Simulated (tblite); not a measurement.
Geometry relaxation, with input and output: C₄H₁₃BOSi (part 1 of 3)

- system: C₄H₁₃BOSi
- method: GFN2-xTB geometry optimisation, gas phase (tblite 0.8.0)

It belongs to a series of runs on one base structure; here: H on O replaced by nPr.

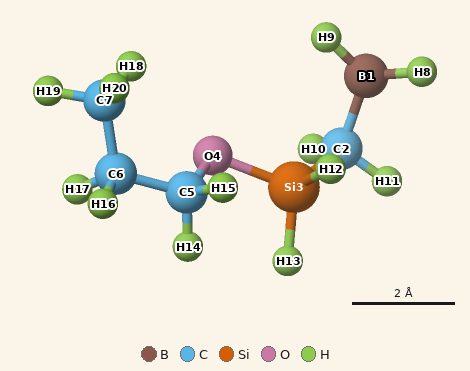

Fig. 1: The input geometry (ball-and-stick view, seen at a tilt; atoms are numbered from 1 in the order of the input).

### Input
```
{"job": {"kind": "relax", "xc": "GFN2-xTB", "basis": "xTB"}, "charge": 0, "multiplicity": 1}
B     -3.007100     1.624200    -0.552600
C     -2.961900     0.199400     0.107900
Si    -1.417800    -0.673000    -0.426700
O      0.004500    -0.121100     0.382300
C      1.024700    -0.928200    -0.158400
C      2.367300    -0.630100     0.402100
C      2.857800     0.778000     0.215000
H     -3.590200     1.717800    -1.592400
H     -2.083900     2.326300    -0.421600
H     -3.099000     0.230900     1.217300
H     -3.823500    -0.398000    -0.279100
H     -1.217400    -0.359300    -1.863000
H     -1.474800    -2.123300    -0.234900
H      0.751900    -1.974300     0.099200
H      0.979500    -0.858300    -1.270500
H      3.086700    -1.285400    -0.158300
H      2.496800    -0.924100     1.465500
H      2.066800     1.510700     0.429100
H      3.679100     0.932300     0.978000
H      3.355400     0.966100    -0.751800
```

The first line tells a small driver script what to run in tblite; the rest is the geometry in Å.

Machine: 1 CPU thread, shared host.

Command:
```bash
OMP_NUM_THREADS=1 python <driver script> task.json out
```

### Output
```
step      E/eV     max force
  0    -604.71332    2.542
  1    -605.03869    1.332
  2    -605.14695    1.030
  3    -605.20955    0.893
  4    -605.26864    0.346
  5    -605.28556    0.321
  6    -605.31193    0.388
  7    -605.33429    0.469
  8    -605.37025    0.471
  9    -605.40795    0.463
 10    -605.44948    0.530
 11    -605.48766    0.564
 12    -605.51663    0.405
 13    -605.53961    0.310
 14    -605.56057    0.336
 15    -605.57741    0.334
 16    -605.59259    0.288
 17    -605.60686    0.247
 18    -605.61934    0.284
 19    -605.63170    0.271
 20    -605.64390    0.265
 21    -605.65556    0.266
 22    -605.66631    0.230
 23    -605.67477    0.195
 24    -605.68099    0.159
 25    -605.68635    0.176
 26    -605.69084    0.162
 27    -605.69424    0.118
 28    -605.69685    0.125
 29    -605.69874    0.115
 30    -605.70024    0.112
 31    -605.70196    0.118
 32    -605.70430    0.139
 33    -605.70724    0.155
 34    -605.71022    0.123
 35    -605.71259    0.102
 36    -605.71445    0.110
 37    -605.71617    0.097
 38    -605.71783    0.095
 39    -605.71918    0.086
 40    -605.72054    0.102
 41    -605.72210    0.103
 42    -605.72352    0.078
 43    -605.72461    0.071
 44    -605.72565    0.086
 45    -605.72716    0.148
 46    -605.72942    0.174
 47    -605.73214    0.152
 48    -605.73444    0.152
 49    -605.73615    0.128
 50    -605.73782    0.132
 51    -605.73964    0.111
 52    -605.74127    0.086
 53    -605.74256    0.077
 54    -605.74375    0.102
 55    -605.74504    0.107
 56    -605.74632    0.092
 57    -605.74733    0.072
 58    -605.74806    0.056
 59    -605.74868    0.050
 60    -605.74924    0.054
 61    -605.74975    0.061
 62    -605.75021    0.046
 63    -605.75067    0.068
 64    -605.75119    0.052
 65    -605.75172    0.051
 66    -605.75207    0.045
 67    -605.75238    0.038
 68    -605.75268    0.040
 69    -605.75295    0.040
 70    -605.75334    0.048
 71    -605.75377    0.045
 72    -605.75419    0.044
 73    -605.75454    0.036
 74    -605.75484    0.035
 75    -605.75511    0.044
 76    -605.75542    0.037
 77    -605.75575    0.038
 78    -605.75602    0.029
 79    -605.75620    0.024
 80    -605.75633    0.026
 81    -605.75645    0.025
 82    -605.75659    0.025
 83    -605.75671    0.021
 84    -605.75679    0.020
 85    -605.75685    0.017
 86    -605.75693    0.017
 87    -605.75704    0.025
 88    -605.75719    0.026
 89    -605.75740    0.029
 90    -605.75765    0.033
 91    -605.75794    0.038
 92    -605.75828    0.047
 93    -605.75869    0.051
 94    -605.75913    0.039
 95    -605.75948    0.033
 96    -605.75970    0.032
 97    -605.75990    0.029
 98    -605.76015    0.031
 99    -605.76048    0.037
100    -605.76083    0.042
101    -605.76110    0.046
102    -605.76131    0.036
103    -605.76154    0.042
104    -605.76185    0.043
105    -605.76219    0.034
106    -605.76246    0.037
107    -605.76268    0.040
108    -605.76291    0.041
109    -605.76319    0.037
110    -605.76354    0.040
111    -605.76387    0.034
112    -605.76407    0.040
113    -605.76425    0.041
114    -605.76457    0.042
115    -605.76503    0.052
116    -605.76550    0.050
117    -605.76580    0.040
118    -605.76601    0.037
119    -605.76619    0.036
120    -605.76640    0.037
121    -605.76665    0.032
122    -605.76692    0.033
123    -605.76716    0.033
124    -605.76741    0.030
125    -605.76767    0.033
126    -605.76795    0.042
127    -605.76821    0.044
128    -605.76848    0.036
129    -605.76870    0.033
130    -605.76888    0.028
131    -605.76900    0.027
132    -605.76908    0.021
133    -605.76918    0.023
134    -605.76931    0.021
135    -605.76941    0.017
136    -605.76947    0.015
137    -605.76950    0.014
138    -605.76953    0.013
139    -605.76956    0.013
140    -605.76960    0.012
141    -605.76962    0.010
```

### Trajectory as extended XYZ (Å, eV, eV/Å), 24 of the 142 frames kept, from step=0 to step=141
```
20
Properties=species:S:1:pos:R:3:forces:R:3 step=0 energy=-604.71332
B    -3.0071    1.6242   -0.5526    0.7940  -0.7790  -1.1760
C    -2.9619    0.1994    0.1079   -2.0630   0.5560   0.8450
Si   -1.4178   -0.6730   -0.4267    1.6200   0.8800   0.5050
O     0.0045   -0.1211    0.3823   -1.9130  -0.9330  -1.3890
C     1.0247   -0.9282   -0.1584   -0.7610  -0.6690  -0.0320
C     2.3673   -0.6301    0.4021    1.9080  -1.0010  -0.1820
C     2.8578    0.7780    0.2150    1.2710   1.1440   0.9540
H    -3.5902    1.7178   -1.5924   -0.0940   0.1660   0.6460
H    -2.0839    2.3263   -0.4216   -0.2940   0.3900   0.4590
H    -3.0990    0.2309    1.2173    0.3890  -0.1070  -0.8250
H    -3.8235   -0.3980   -0.2791    0.6690   0.2170   0.4190
H    -1.2174   -0.3593   -1.8630    0.0020  -0.1930   0.1750
H    -1.4748   -2.1233   -0.2349   -0.1640  -0.0460   0.0390
H     0.7519   -1.9743    0.0992    0.4270   0.1890  -0.2540
H     0.9795   -0.8583   -1.2705    0.4600   0.0570   0.6090
H     3.0867   -1.2854   -0.1583   -0.4620   0.1950   0.4230
H     2.4968   -0.9241    1.4655   -0.6180   0.2020  -0.5040
H     2.0668    1.5107    0.4291    0.3360  -0.2710  -0.2810
H     3.6791    0.9323    0.9780   -0.8060   0.1030  -0.7000
H     3.3554    0.9661   -0.7518   -0.7030  -0.1000   0.2680
20
Properties=species:S:1:pos:R:3:forces:R:3 step=6 energy=-605.31193
B    -2.9074    1.5643   -0.6509   -0.3060   0.0620   0.2300
C    -3.0266    0.2316    0.1246    0.0200  -0.0130  -0.0030
Si   -1.4423   -0.6343   -0.4316    0.3620   0.0710  -0.0360
O    -0.0537   -0.1866    0.3099   -0.0090  -0.1240  -0.0830
C     1.0359   -0.9571   -0.1574    0.0080  -0.0790  -0.1420
C     2.4141   -0.6435    0.4008    0.0850   0.0060   0.1080
C     2.8962    0.7945    0.2459    0.0070   0.1190   0.0100
H    -3.6148    1.7417   -1.5691    0.1630   0.0000  -0.0910
H    -2.1290    2.3817   -0.3468   -0.0740   0.0350   0.0910
H    -3.0607    0.2408    1.2115    0.0770   0.1560  -0.1020
H    -3.8259   -0.4160   -0.2346   -0.0420   0.1220   0.1700
H    -1.2233   -0.3931   -1.8617   -0.0540  -0.0780  -0.1940
H    -1.5240   -2.0803   -0.2361   -0.2500  -0.2150   0.0190
H     0.8131   -2.0062    0.0734    0.1160  -0.0250  -0.1000
H     1.0590   -0.8592   -1.2439    0.1180  -0.0330  -0.1530
H     3.0951   -1.3137   -0.1387   -0.0220   0.0490   0.2130
H     2.4316   -0.9148    1.4530   -0.0200  -0.0030   0.1610
H     2.0835    1.4957    0.4151   -0.0380  -0.0480   0.0890
H     3.6852    0.9913    0.9774   -0.1170   0.0230  -0.2230
H     3.2889    0.9740   -0.7536   -0.0240  -0.0220   0.0360
20
Properties=species:S:1:pos:R:3:forces:R:3 step=12 energy=-605.51663
B    -2.9598    1.6024   -0.6124    0.0990   0.2060  -0.0940
C    -3.0051    0.2577    0.1207    0.1940  -0.0060   0.0940
Si   -1.4413   -0.6636   -0.5153   -0.2520  -0.3170  -0.0130
O    -0.0146   -0.3158    0.2003   -0.1650   0.0670  -0.1150
C     1.1333   -1.0178   -0.2285   -0.1420  -0.0210  -0.0040
C     2.4330   -0.6357    0.4734   -0.1050  -0.1400  -0.0520
C     2.8668    0.8097    0.2541   -0.0780  -0.0510   0.0060
H    -3.5359    1.7694   -1.6161   -0.0240  -0.0110  -0.0430
H    -2.2727    2.4526   -0.1929   -0.0590   0.0800  -0.0020
H    -2.9445    0.3587    1.1948    0.1880  -0.0520   0.2610
H    -3.8619   -0.3801   -0.0834    0.1380  -0.0280  -0.1750
H    -1.2683   -0.4965   -1.9770   -0.0470  -0.0370   0.1780
H    -1.7563   -2.0909   -0.2428    0.1190   0.1280  -0.1040
H     0.9636   -2.0839   -0.0438   -0.0400  -0.0730  -0.0730
H     1.2428   -0.8863   -1.3100    0.0360   0.0500  -0.0140
H     3.1508   -1.3312    0.0354    0.3110   0.0940   0.1490
H     2.3396   -0.8786    1.5349    0.0050   0.2340  -0.0310
H     2.0402    1.4753    0.4668   -0.1590   0.0830   0.0070
H     3.6921    1.0926    0.8973    0.0890  -0.1460   0.1630
H     3.1931    0.9723   -0.7682   -0.1080  -0.0590  -0.1370
20
Properties=species:S:1:pos:R:3:forces:R:3 step=18 energy=-605.61934
B    -2.9573    1.6448   -0.5950    0.1840   0.0240   0.0150
C    -2.9364    0.2903    0.1525    0.0580   0.0870  -0.0960
Si   -1.4714   -0.7270   -0.5470    0.0030  -0.0130   0.0090
O    -0.0265   -0.3750    0.1164    0.1820  -0.0940   0.0490
C     1.1515   -1.0572   -0.2737    0.2210   0.0240   0.0720
C     2.4143   -0.6382    0.4967   -0.0400   0.0800   0.0550
C     2.8228    0.8098    0.2512   -0.0800  -0.0270  -0.0240
H    -3.4953    1.7721   -1.6392    0.0840  -0.0760   0.2600
H    -2.3568    2.5427   -0.1330   -0.1030   0.0280  -0.1060
H    -2.8252    0.3820    1.2333    0.0080  -0.0690  -0.1200
H    -3.7998   -0.3411   -0.0602    0.0730   0.0650   0.0920
H    -1.3213   -0.5599   -1.9969   -0.0810  -0.0390  -0.0830
H    -1.8259   -2.1320   -0.2749    0.0990  -0.0380  -0.0260
H     1.0000   -2.1347   -0.1267   -0.0380   0.0680  -0.0600
H     1.3259   -0.8802   -1.3442   -0.0720  -0.0420   0.0800
H     3.2396   -1.2856    0.1789   -0.2100  -0.0590  -0.0280
H     2.2839   -0.7875    1.5700   -0.2130  -0.0430  -0.0370
H     1.9958    1.4718    0.4901    0.0070   0.0460  -0.0130
H     3.6746    1.0638    0.8803   -0.0510   0.0280  -0.0600
H     3.1022    0.9516   -0.7910   -0.0300   0.0490   0.0220
20
Properties=species:S:1:pos:R:3:forces:R:3 step=25 energy=-605.68635
B    -2.8867    1.6862   -0.5567   -0.0770  -0.0620  -0.0280
C    -2.8160    0.3162    0.1616   -0.0700   0.0960   0.0680
Si   -1.4578   -0.7900   -0.5886   -0.0460   0.0880  -0.0190
O    -0.0107   -0.4554    0.0620    0.0250   0.0290  -0.0120
C     1.1868   -1.0943   -0.3087    0.0280   0.0080  -0.0410
C     2.3712   -0.6281    0.5350   -0.0490   0.0700  -0.0180
C     2.7609    0.8195    0.2483   -0.0100  -0.0270   0.0070
H    -3.4352    1.7457   -1.5903    0.0230   0.0080  -0.0460
H    -2.4483    2.6708   -0.1032    0.0990  -0.0440   0.0610
H    -2.6854    0.3843    1.2377    0.1390  -0.0070   0.0600
H    -3.7199   -0.2684   -0.0109    0.0350   0.0250  -0.0330
H    -1.4096   -0.6449   -2.0453    0.0400   0.0020  -0.1100
H    -1.8338   -2.1801   -0.3143    0.0410  -0.1660   0.0430
H     1.0559   -2.1789   -0.2149    0.0120   0.0010   0.0710
H     1.3970   -0.8860   -1.3636   -0.0500   0.0270  -0.0550
H     3.2206   -1.2816    0.3129   -0.0990   0.0150   0.0360
H     2.1194   -0.7313    1.5913   -0.0100  -0.0380  -0.0040
H     1.9477    1.4951    0.5073    0.0430  -0.0680  -0.0110
H     3.6408    1.0793    0.8342   -0.0570   0.0670  -0.0150
H     2.9978    0.9528   -0.8066   -0.0160  -0.0240   0.0470
20
Properties=species:S:1:pos:R:3:forces:R:3 step=31 energy=-605.70196
B    -2.8731    1.6965   -0.5480    0.0020  -0.0920   0.0230
C    -2.7874    0.3321    0.1759    0.0490  -0.1010  -0.0360
Si   -1.4666   -0.8033   -0.6100    0.0470   0.0000  -0.0430
O    -0.0168   -0.4661    0.0344   -0.0410   0.0660  -0.0050
C     1.1877   -1.0952   -0.3240   -0.0760   0.0100  -0.0100
C     2.3478   -0.6207    0.5447   -0.0180   0.0200  -0.0310
C     2.7429    0.8215    0.2505   -0.0230   0.0200   0.0100
H    -3.4122    1.7402   -1.5878    0.0200   0.0370  -0.0100
H    -2.4396    2.6776   -0.0851    0.0770   0.0210   0.0190
H    -2.6094    0.3825    1.2493    0.0020   0.0210  -0.0600
H    -3.6956   -0.2455    0.0055   -0.0160   0.0150   0.0990
H    -1.4197   -0.6675   -2.0745   -0.0040  -0.0090   0.0250
H    -1.8048   -2.2095   -0.3176   -0.0050   0.0220  -0.0070
H     1.0710   -2.1802   -0.2174   -0.0320  -0.0110  -0.0030
H     1.3954   -0.8847   -1.3797    0.0270  -0.0130   0.0010
H     3.1918   -1.2852    0.3513    0.0390   0.0100   0.0140
H     2.0628   -0.7259    1.5924    0.0050   0.0270   0.0020
H     1.9297    1.4939    0.5087   -0.0330  -0.0030  -0.0180
H     3.6218    1.1049    0.8258   -0.0260  -0.0260   0.0090
H     2.9690    0.9451   -0.8071    0.0080  -0.0130   0.0230
20
Properties=species:S:1:pos:R:3:forces:R:3 step=37 energy=-605.71617
B    -2.8361    1.6803   -0.5417    0.0550   0.0790   0.0120
C    -2.7585    0.3131    0.1749   -0.0190   0.0250   0.0490
Si   -1.4649   -0.8202   -0.6431   -0.0240   0.0030   0.0230
O    -0.0303   -0.4294    0.0028    0.0180  -0.0490  -0.0490
C     1.1665   -1.0833   -0.3340    0.0150  -0.0220   0.0160
C     2.3180   -0.6114    0.5464   -0.0030  -0.0320   0.0390
C     2.7124    0.8273    0.2527    0.0010   0.0050  -0.0130
H    -3.3773    1.7564   -1.5781   -0.0130  -0.0020   0.0010
H    -2.3718    2.6488   -0.0699    0.0310  -0.0590  -0.0380
H    -2.5256    0.3823    1.2341    0.0260  -0.0050   0.0570
H    -3.6909   -0.2373    0.0774   -0.0150  -0.0640  -0.0360
H    -1.4209   -0.6872   -2.1062   -0.0210  -0.0310   0.0080
H    -1.7626   -2.2307   -0.3245   -0.0230   0.0440  -0.0430
H     1.0364   -2.1656   -0.2113   -0.0450   0.0030  -0.0190
H     1.3857   -0.8926   -1.3919    0.0550  -0.0110   0.0360
H     3.1704   -1.2732    0.3781   -0.0160  -0.0050  -0.0240
H     2.0168   -0.7065    1.5906   -0.0140  -0.0030   0.0100
H     1.8897    1.4934    0.4931   -0.0170   0.0410  -0.0260
H     3.5821    1.1116    0.8389   -0.0090   0.0250   0.0320
H     2.9556    0.9348   -0.8010    0.0170   0.0580  -0.0350
20
Properties=species:S:1:pos:R:3:forces:R:3 step=43 energy=-605.72461
B    -2.8045    1.6736   -0.5328    0.0190   0.0040  -0.0060
C    -2.7447    0.3089    0.1924    0.0000   0.0320  -0.0120
Si   -1.4718   -0.8217   -0.6608   -0.0160  -0.0050  -0.0070
O    -0.0345   -0.4207   -0.0357    0.0050   0.0330  -0.0020
C     1.1602   -1.0879   -0.3395    0.0180   0.0120  -0.0090
C     2.2956   -0.6057    0.5547    0.0150   0.0030  -0.0160
C     2.6882    0.8361    0.2503   -0.0080  -0.0040   0.0260
H    -3.3562    1.7670   -1.5646   -0.0070  -0.0290   0.0600
H    -2.2986    2.6240   -0.0722    0.0430  -0.0060  -0.0280
H    -2.4694    0.3793    1.2431   -0.0610  -0.0240   0.0070
H    -3.6780   -0.2464    0.1152    0.0210   0.0220   0.0090
H    -1.4399   -0.7163   -2.1236   -0.0390   0.0220  -0.0470
H    -1.7592   -2.2311   -0.3485   -0.0460  -0.0310   0.0130
H     1.0025   -2.1662   -0.2163    0.0700  -0.0010   0.0130
H     1.4169   -0.9049   -1.3892   -0.0150  -0.0240  -0.0350
H     3.1497   -1.2667    0.3930    0.0120   0.0130   0.0250
H     1.9821   -0.6946    1.5968    0.0210   0.0180  -0.0300
H     1.8604    1.5050    0.4690   -0.0190  -0.0130  -0.0090
H     3.5429    1.1279    0.8559   -0.0130   0.0200   0.0060
H     2.9532    0.9510   -0.7999    0.0010  -0.0410   0.0430
20
Properties=species:S:1:pos:R:3:forces:R:3 step=49 energy=-605.73615
B    -2.7393    1.6672   -0.5152   -0.0480  -0.0750   0.0200
C    -2.7188    0.3090    0.2193   -0.0120  -0.0520  -0.0010
Si   -1.4870   -0.8270   -0.6934    0.0240  -0.0070   0.0090
O    -0.0380   -0.4099   -0.1074    0.0180  -0.0570  -0.0180
C     1.1626   -1.0878   -0.3592    0.0280  -0.0290   0.0010
C     2.2723   -0.5913    0.5602    0.0130   0.0310   0.0020
C     2.6532    0.8525    0.2593    0.0040   0.0180  -0.0220
H    -3.3461    1.7619   -1.5143    0.0110   0.0410   0.0230
H    -2.1501    2.5896   -0.1012    0.0260   0.0010  -0.0310
H    -2.4367    0.3570    1.2689    0.0700   0.0120  -0.0120
H    -3.6536   -0.2426    0.1607   -0.0880   0.0670  -0.0640
H    -1.5041   -0.7397   -2.1624   -0.0280   0.0460   0.0470
H    -1.7911   -2.2346   -0.3768    0.0080   0.0110   0.0290
H     1.0077   -2.1623   -0.2086   -0.0050  -0.0290   0.0040
H     1.4511   -0.9402   -1.4072   -0.0180   0.0230   0.0050
H     3.1329   -1.2495    0.4258    0.0390   0.0370  -0.0020
H     1.9421   -0.6732    1.5957   -0.0520  -0.0180   0.0170
H     1.8034    1.5094    0.4280   -0.0010  -0.0350   0.0050
H     3.4758    1.1725    0.8949   -0.0240  -0.0030   0.0010
H     2.9583    0.9497   -0.7799    0.0350   0.0190  -0.0130
20
Properties=species:S:1:pos:R:3:forces:R:3 step=55 energy=-605.74504
B    -2.6984    1.6515   -0.4983    0.0520   0.0890  -0.0280
C    -2.7098    0.2980    0.2342    0.0070   0.0070   0.0100
Si   -1.4966   -0.8344   -0.7065    0.0090  -0.0270   0.0170
O    -0.0352   -0.4189   -0.1518    0.0020  -0.0580   0.0110
C     1.1726   -1.0984   -0.3730   -0.0380  -0.0070  -0.0060
C     2.2608   -0.5794    0.5630   -0.0200  -0.0290  -0.0180
C     2.6299    0.8660    0.2600   -0.0060   0.0080   0.0090
H    -3.3430    1.7739   -1.4661   -0.0570   0.0410  -0.0580
H    -2.0334    2.5473   -0.1418    0.0090  -0.0310   0.0260
H    -2.4019    0.3338    1.2769   -0.0090  -0.0240  -0.0050
H    -3.6661   -0.2144    0.1710   -0.0130  -0.0200   0.0270
H    -1.5626   -0.7294   -2.1713    0.0070   0.0160   0.0230
H    -1.8081   -2.2373   -0.3815    0.0280  -0.0080   0.0170
H     1.0150   -2.1706   -0.2010    0.0280   0.0140  -0.0440
H     1.4712   -0.9614   -1.4206    0.0120  -0.0170   0.0520
H     3.1378   -1.2194    0.4478   -0.0030  -0.0130   0.0250
H     1.9026   -0.6634    1.5916    0.0200   0.0060  -0.0460
H     1.7610    1.5036    0.3940   -0.0090   0.0240  -0.0340
H     3.4192    1.2045    0.9267   -0.0060   0.0090   0.0100
H     2.9800    0.9590   -0.7661   -0.0130   0.0190   0.0130
20
Properties=species:S:1:pos:R:3:forces:R:3 step=61 energy=-605.74975
B    -2.6663    1.6557   -0.4959    0.0190  -0.0010   0.0100
C    -2.6942    0.2988    0.2389   -0.0040   0.0150  -0.0140
Si   -1.5054   -0.8520   -0.7153   -0.0240  -0.0040   0.0070
O    -0.0357   -0.4466   -0.1801   -0.0140   0.0210   0.0270
C     1.1799   -1.1120   -0.3850   -0.0020  -0.0110  -0.0190
C     2.2454   -0.5725    0.5645   -0.0140  -0.0040   0.0090
C     2.6033    0.8770    0.2604   -0.0030  -0.0070  -0.0070
H    -3.3415    1.8045   -1.4448    0.0260   0.0280   0.0480
H    -1.9562    2.5210   -0.1494   -0.0200  -0.0180  -0.0160
H    -2.3636    0.3189    1.2757   -0.0140   0.0400  -0.0160
H    -3.6636   -0.1932    0.2010    0.0240  -0.0230  -0.0160
H    -1.5997   -0.7287   -2.1762    0.0160  -0.0190   0.0060
H    -1.8089   -2.2528   -0.3797    0.0010  -0.0160   0.0010
H     1.0325   -2.1855   -0.2199    0.0300  -0.0280   0.0160
H     1.4966   -0.9770   -1.4250    0.0010   0.0300  -0.0410
H     3.1314   -1.2048    0.4827    0.0090   0.0010  -0.0210
H     1.8657   -0.6502    1.5837   -0.0070   0.0090   0.0300
H     1.7248    1.5081    0.3621   -0.0140  -0.0090  -0.0030
H     3.3706    1.2299    0.9451   -0.0150   0.0060   0.0160
H     2.9797    0.9719   -0.7555    0.0050  -0.0100  -0.0180
```

Run time: the GFN2-xTB geometry optimisation behind this (20 atoms in its input) needed 1.7 s on one thread of Arm Neoverse N1, with a peak memory of 0.18 GiB. The machine was shared with other jobs.
